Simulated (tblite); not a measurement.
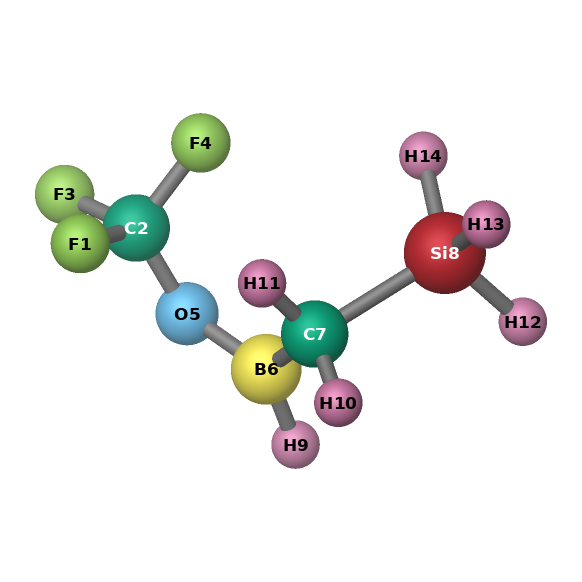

Atoms carry their numbers in the input. The computed structure is the end point of a GFN2-xTB optimisation. A GFN2-xTB frequency run at this geometry shows a minimum.

Describe the coordination of atom 5.

Answer. O5 has 2 neighbours (C2 at 1.31, B6 at 1.38 Å); the arrangement is bent.

Describe the coordination of atom 2.

Answer. C2 has 4 neighbours (F1 at 1.35, F3 at 1.33, F4 at 1.35, O5 at 1.31 Å); the arrangement is tetrahedral.

What is the geometry at C7?

Answer. C7 has 4 neighbours (B6 at 1.54, Si8 at 1.93, H10 at 1.09, H11 at 1.09 Å); the arrangement is tetrahedral.

How are the neighbours of atom 8 arranged?

Answer. Si8 has 4 neighbours (C7 at 1.93, H12 at 1.46, H13 at 1.47, H14 at 1.46 Å); the arrangement is tetrahedral.

What is the dihedral angle O5–B6–C7–Si8?

Answer. 95° in size, that is about perpendicular.

Time and hardware: the GFN2-xTB harmonic vibrations run behind this (14 atoms in its input) took 0.42 s (wall time) on one thread of Arm Neoverse V1, with a peak memory of 0.18 GiB. The host was shared with other jobs.
